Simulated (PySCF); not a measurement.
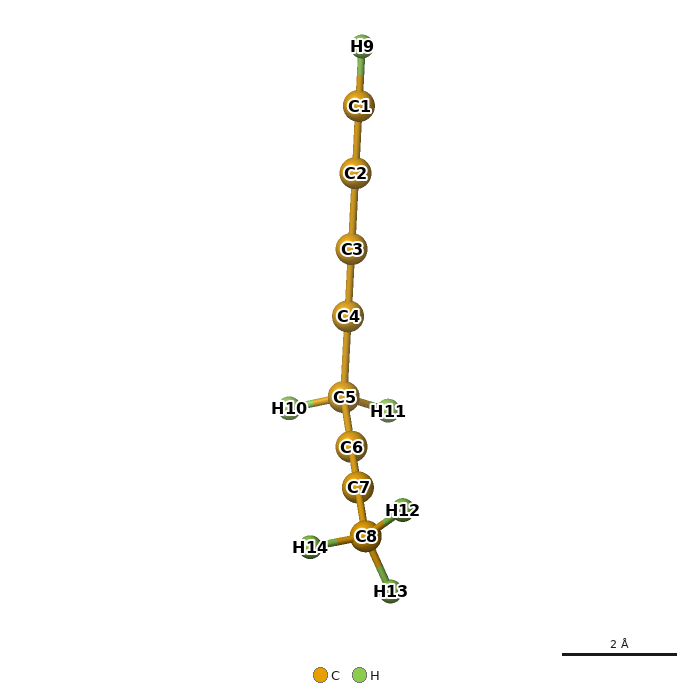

Atoms carry their numbers in the input. The geometry was computed by an optimisation with PBE0-D3(BJ)/def2-SVP. No frequency run is at hand to confirm it as a minimum.

Question: What is the geometry at C2?

Answer: C2 has 2 neighbours (C1 at 1.22, C3 at 1.37 Å); the arrangement is linear.

Question: What is the geometry at C1?

Answer: C1 has 2 neighbours (C2 at 1.22, H9 at 1.07 Å); the arrangement is linear.

Question: How are the neighbours of atom 5 arranged?

Answer: C5 has 4 neighbours (C4 at 1.46, C6 at 1.46, H10 at 1.11, H11 at 1.11 Å); the arrangement is tetrahedral.

Question: Describe the coordination of atom 8.

Answer: C8 has 4 neighbours (C7 at 1.45, H12 at 1.10, H13 at 1.10, H14 at 1.10 Å); the arrangement is tetrahedral.

Cost: the PBE0-D3(BJ)/def2-SVP geometry optimisation behind this (14 atoms in its input) needed 51 s of wall time on one thread (processor not recorded).
